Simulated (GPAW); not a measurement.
# Property calculation, with input and output: CH4GaN

CH4GaN, computed with M06-L/plane waves, RKS, scalar-relativistic datasets (GPAW 26.7.0).

The run did not end well. The geometry comes from this level: PBE0-D4/def2-TZVP.

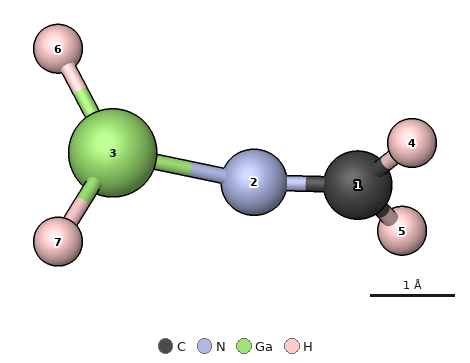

**Figure 1.** The structure as given in the input (ball-and-stick view, seen at an oblique angle; atoms are numbered from 1 in the order of the input). Sticks mark near contacts. Bond lengths as drawn: C–H 1.10 Å, C–N 1.24 Å, Ga–H 1.56 Å and Ga–N 1.80 Å.

### Input file (mol.py)
```python
import numpy as np
from ase.io import read
from ase.units import Debye
from gpaw import GPAW, PW

system = read("mol.xyz")
system.center(vacuum=4.0)
system.pbc = True

gpaw_calc = GPAW(mode=PW(450),
                 maxiter=60,
                 mixer={"name": "pulay", "beta": 0.1, "nmaxold": 5, "weight": 1.0},
                 xc="M06-L",
                 occupations={"name": "fermi-dirac", "width": 0.5},
                 txt="-")
system.calc = gpaw_calc

energy = system.get_potential_energy()
print(f"Energy = {energy:.5f} eV")
forces = system.get_forces()
print("Forces (eV/Ang)")
for symbol, f in zip(system.symbols, forces):
    print(f'{symbol:2} {f[0]:9.4f} {f[1]:9.4f} {f[2]:9.4f}')
dipole = system.get_dipole_moment() / Debye
print(f"Dipole                  {np.linalg.norm(dipole):.3f} D")
homo, lumo = gpaw_calc.get_homo_lumo()
print(f"HOMO                    {homo:.3f} eV")
print(f"LUMO: {lumo:.3f} eV")
print(f"Gap: {lumo - homo:.3f} eV")
gpaw_calc.write("mol.gpw")
```

### File mol.xyz
```
7

C     -1.119700     0.099100    -0.980300
N     -0.311300    -0.140700    -0.067900
Ga     1.142300    -0.099700     0.998500
H     -0.943900     0.853500    -1.763300
H     -2.076800    -0.439300    -1.060100
H      1.040600     0.837400     2.236500
H      2.268800    -1.110200     0.636700
```

Command:
```bash
python3 -u mol.py | tee mol.out
```

### Output
```
__  _  _
 | _ |_)|_||  |
 |__||  | ||/\| - 26.7.0

units:  Angstrom and eV
cores:  1
OpenMP: False

Versions:
  Python: 3.12.14
  ASE:    3.29.0
  Numpy:  2.5.5
  Scipy:  1.18.1
  Libxc:  7.0.0

        _gpaw.cpython-312-aarch64-linux-gnu.so

Input parameters:
  mode=PW(ecut=450.00000000000006),
  maxiter=60,
  mixer=Pulay(name='pulay', nmaxold=5, beta=0.1, weight=1.0, sigma=0.015, g_ss=None),
  occupations=Occupations(name='fermi-dirac', width=0.5),
  xc=XC(name='M06-L')

Diagonalizing LCAO Hamiltonian
Converting LCAO to pw mode
       .-----------------------------.
      /|                             |
     / |                             |
    /  |                             |
   /   |                             |
  /    |                             |
 *     |                             |
 |     |              H              |
 |     |                             |
 |     |                             |
 |     |              Ga             |
 |     |          N     H            |
 |     |      H CH                   |
 |     |                             |
 |     |                             |
 |     .-----------------------------.
 |    /                             /
 |   /                             /
 |  /                             /
 | /                             /
 |/                             /
 *-----------------------------*

Atoms  # Å, Bohr magnetons
|   | symbol |        x |        y |        z |    initial magnetic moments |
|---|--------|----------|----------|----------|-----------------------------|
| 0 |      C | 4.957100 | 5.209300 | 4.783000 | ( 0.0000,  0.0000,  0.0000) |
| 1 |      N | 5.765500 | 4.969500 | 5.695400 | ( 0.0000,  0.0000,  0.0000) |
| 2 |     Ga | 7.219100 | 5.010500 | 6.761800 | ( 0.0000,  0.0000,  0.0000) |
| 3 |      H | 5.132900 | 5.963700 | 4.000000 | ( 0.0000,  0.0000,  0.0000) |
| 4 |      H | 4.000000 | 4.670900 | 4.703200 | ( 0.0000,  0.0000,  0.0000) |
| 5 |      H | 7.117400 | 5.947600 | 7.999800 | ( 0.0000,  0.0000,  0.0000) |
| 6 |      H | 8.345600 | 4.000000 | 6.400000 | ( 0.0000,  0.0000,  0.0000) |

Unit cell  # Å
| periodic |         x |        y |         z |   lengths |    angles |
|----------|-----------|----------|-----------|-----------|-----------|
|      yes | 12.345600 | 0.000000 |  0.000000 | 12.345600 | 90.000000 |
|      yes |  0.000000 | 9.963700 |  0.000000 |  9.963700 | 90.000000 |
|      yes |  0.000000 | 0.000000 | 11.999800 | 11.999800 | 90.000000 |

Number of symmetries: 1
Symmetry operations  # r_c * U_cc + t_c -> r_c
|   | kind |            matrix            |
|---|------|------------------------------|
| 0 |  E   |  1, 0, 0,  0, 1, 0,  0, 0, 1 |

BZ-sampling:
  Number of BZ points: 1
  Number of IBZ points: 1

  Monkhorst-Pack size: [1, 1, 1]
  Monkhorst-Pack shift: [0, 0, 0]

K-points  # in reciprocal-cell coordinates
|   |                                coordinates |     weight |
|---|--------------------------------------------|------------|
| 0 | (  0.00000000,   0.00000000,   0.00000000) | 1.00000000 |

Plane wave coefficients: 16023
Cutoff: 450.00000000000006 eV

Spin-components: 1 (collinear spins)
Bands:           14
Projectors:      27
Spin-degeneracy: 2
Datatype:        float64

  Storage: CPU
  Wave functions: 3_589_152 bytes (3_589_152 per core)
  Projectors: 8_716_512 bytes (8_716_512 per core)

Parallelization:
  kpt:    1
  domain: 1
  band:   1

Density:
  Valence electrons: 16.0
  Components: 1
  Grid points: [63 49 60]
  Charge: 0.0  # |e|

Potential:
  Grid points: [63 49 60]

species:
  C:
    name:    Carbon
    Z:       6.0
    valence: 4
    core:    2
    charge:  0.0  # [|e|]
    file:    C.PBE.gz
    compensation charges:
      type: gauss
      rc: 0.20  # [Å]
      lmax: 2
    cutoffs:
      filter: 1.14  # [Å]
      core: 1.14  # [Å]
    projectors
    | kind |    occ | energy [eV] | rcut [Å] |
    |------|--------|-------------|----------|
    |   2s |  2.000 |     -13.751 |    0.635 |
    |   2p |  2.000 |      -5.284 |    0.635 |
    |    s |        |      13.461 |    0.635 |
    |    p |        |      21.927 |    0.635 |
    |    d |        |       0.000 |    0.635 |

    Using partial waves for C as LCAO basis

  N:
    name:    Nitrogen
    Z:       7.0
    valence: 5
    core:    2
    charge:  0.0  # [|e|]
    file:    N.PBE.gz
    compensation charges:
      type: gauss
      rc: 0.18  # [Å]
      lmax: 2
    cutoffs:
      filter: 1.11  # [Å]
      core: 0.96  # [Å]
    projectors
    | kind |    occ | energy [eV] | rcut [Å] |
    |------|--------|-------------|----------|
    |   2s |  2.000 |     -18.583 |    0.603 |
    |   2p |  3.000 |      -7.089 |    0.529 |
    |    s |        |       8.629 |    0.603 |
    |    p |        |      20.123 |    0.529 |
    |    d |        |       0.000 |    0.577 |

    Using partial waves for N as LCAO basis

  Ga:
    name:    Gallium
    Z:       31.0
    valence: 3
    core:    28
    charge:  0.0  # [|e|]
    file:    Ga.PBE.gz
    compensation charges:
      type: gauss
      rc: 0.37  # [Å]
      lmax: 2
    cutoffs:
      filter: 2.06  # [Å]
      core: 4.17  # [Å]
    projectors
    | kind |    occ | energy [eV] | rcut [Å] |
    |------|--------|-------------|----------|
    |   4s |  2.000 |      -8.945 |    1.164 |
    |   4p |  1.000 |      -2.580 |    1.164 |
    |    s |        |      18.266 |    1.164 |
    |    p |        |      24.631 |    1.164 |
    |    d |        |       0.000 |    1.164 |

    Using partial waves for Ga as LCAO basis

  H:
    name:    Hydrogen
    Z:       1.0
    valence: 1
    core:    0
    charge:  0.0  # [|e|]
    file:    H.PBE.gz
    compensation charges:
      type: gauss
      rc: 0.15  # [Å]
      lmax: 2
    cutoffs:
      filter: 0.85  # [Å]
      core: 0.53  # [Å]
    projectors
    | kind |    occ | energy [eV] | rcut [Å] |
    |------|--------|-------------|----------|
    |   1s |  1.000 |      -6.494 |    0.476 |
    |    s |        |      20.717 |    0.476 |
    |    p |        |       0.000 |    0.476 |

    Using partial waves for H as LCAO basis

Reference energy: -55443.981798  # eV

eigensolver:
  PPCG
  Converge bands: occupied
  niter=2

density mixing:
  Pulay-Mixer
  Linear mixing parameters: 0.1
  Old densities: 5
  No metric

occupation numbers:
  Fermi-Dirac:
    width: 0.5000  # eV

poisson solver:
  ecut: 3600.0000000000005  # eV

xc functional:
  name: M06-L with 2 nearest neighbor stencil

Initialization done in: 4.004 s

convergence criteria:
- Maximum [total energy] change in last 3 cyles: 0.0005 eV / valence electron
- Maximum integral of absolute [dens]ity change: 0.0001 electrons / valence electron
- Maximum integral of absolute [eigenst]ate change: 4e-08 eV^2 / valence electron
maximum number of iterations: 60

SCF iterations
|iter     |     time |      energy | eigst |  dens |
|---------|----------|-------------|-------|-------|
|iter:   1| 00:00:05 | -204.964754 | +2.22 |       |
|iter:   2| 00:00:10 |  -40.357648 | +0.91 | -0.22 |
|iter:   3| 00:00:14 |  -40.937544 | -0.13 | -0.57 |
|iter:   4| 00:00:19 |  -40.175626 | -0.80 | -0.68 |
|iter:   5| 00:00:23 |  -39.619952 | -1.22 | -0.75 |
|iter:   6| 00:00:28 |  -39.687064 | -0.93 | -0.89 |
|iter:   7| 00:00:32 |  -39.738289 | -1.66 | -1.45 |
|iter:   8| 00:00:36 |  -39.754267 | -2.37 | -1.62 |
|iter:   9| 00:00:41 |  -39.802112 | -1.75 | -1.81 |
|iter:  10| 00:00:45 |  -39.790743 | -2.33 | -2.13 |
|iter:  11| 00:00:50 |  -39.797958 | -3.70 | -2.27 |
|iter:  12| 00:00:54 |  -39.799383 | -3.90 | -2.34 |
|iter:  13| 00:00:59 |  -39.798948c| -4.28 | -2.48 |
|iter:  14| 00:01:03 |  -39.798214c| -4.30 | -2.61 |
|iter:  15| 00:01:08 |  -39.797199c| -4.48 | -2.75 |
|iter:  16| 00:01:12 |  -39.794960c| -4.08 | -2.88 |
|iter:  17| 00:01:17 |  -39.793285c| -4.38 | -3.06 |
|iter:  18| 00:01:21 |  -39.791911c| -4.55 | -3.14 |
|iter:  19| 00:01:26 |  -39.789450c| -3.65 | -3.15 |
|iter:  20| 00:01:30 |  -39.785965c| -4.18 | -3.14 |
|iter:  21| 00:01:35 |  -39.785289c| -4.69 | -3.12 |
|iter:  22| 00:01:39 |  -39.785458c| -5.04 | -3.09 |
|iter:  23| 00:01:43 |  -39.787487c| -4.68 | -3.09 |
|iter:  24| 00:01:48 |  -39.786486c| -4.11 | -3.10 |
|iter:  25| 00:01:52 |  -39.783977c| -4.13 | -3.10 |
|iter:  26| 00:01:57 |  -39.784522c| -4.83 | -3.07 |
|iter:  27| 00:02:01 |  -39.784152c| -3.70 | -3.07 |
|iter:  28| 00:02:06 |  -39.784071c| -4.82 | -3.07 |
|iter:  29| 00:02:10 |  -39.785286c| -3.82 | -3.06 |
|iter:  30| 00:02:15 |  -39.784271c| -3.88 | -3.07 |
|iter:  31| 00:02:19 |  -39.785052c| -4.75 | -3.07 |
|iter:  32| 00:02:24 |  -39.784157c| -5.24 | -3.10 |
|iter:  33| 00:02:28 |  -39.783206c| -5.23 | -3.10 |
|iter:  34| 00:02:33 |  -39.785621c| -4.94 | -3.08 |
|iter:  35| 00:02:37 |  -39.786662c| -5.06 | -3.11 |
|iter:  36| 00:02:42 |  -39.786784c| -5.83 | -3.15 |
|iter:  37| 00:02:46 |  -39.787043c| -5.89 | -3.15 |
|iter:  38| 00:02:50 |  -39.787005c| -5.42 | -3.16 |
|iter:  39| 00:02:55 |  -39.785543c| -4.98 | -3.17 |
|iter:  40| 00:02:59 |  -39.786702c| -5.61 | -3.15 |
|iter:  41| 00:03:04 |  -39.786973c| -5.84 | -3.15 |
|iter:  42| 00:03:08 |  -39.787223c| -5.48 | -3.16 |
|iter:  43| 00:03:13 |  -39.787468c| -5.87 | -3.16 |
|iter:  44| 00:03:17 |  -39.787593c| -5.26 | -3.17 |
|iter:  45| 00:03:22 |  -39.787273c| -5.24 | -3.18 |
|iter:  46| 00:03:26 |  -39.786225c| -4.98 | -3.17 |
|iter:  47| 00:03:31 |  -39.789826c| -4.34 | -3.15 |
|iter:  48| 00:03:35 |  -39.788153c| -4.68 | -3.20 |
|iter:  49| 00:03:40 |  -39.793168c| -4.00 | -3.15 |
|iter:  50| 00:03:44 |  -39.795709c| -3.64 | -3.36 |
|iter:  51| 00:03:49 |  -39.786383 | -3.28 | -3.31 |
|iter:  52| 00:03:53 |  -39.795335 | -3.50 | -3.23 |
|iter:  53| 00:03:58 |  -39.794076 | -4.94 | -3.25 |
|iter:  54| 00:04:02 |  -39.791502c| -3.79 | -3.27 |
|iter:  55| 00:04:07 |  -39.784831 | -2.07 | -3.32 |
|iter:  56| 00:04:11 |  -39.793053 | -3.30 | -3.13 |
|iter:  57| 00:04:16 |  -39.792735 | -4.84 | -3.35 |
|iter:  58| 00:04:20 |  -39.791688c| -4.09 | -3.31 |
|iter:  59| 00:04:25 |  -39.796034c| -3.76 | -3.32 |
|iter:  60| 00:04:29 |  -39.790790c| -3.81 | -3.07 |
gpaw.KohnShamConvergenceError
```

### Outcome

- outcome: not converged
- hardware: 1 thread of Arm Neoverse V2, 24 GiB of memory available, shared host
- wall time: 4.5 min
- peak memory: 0.53 GiB

Settings chosen away from the usual ones: smear set to fermi-dirac; width set to 0.5. The run did not converge. Its last values are not results.
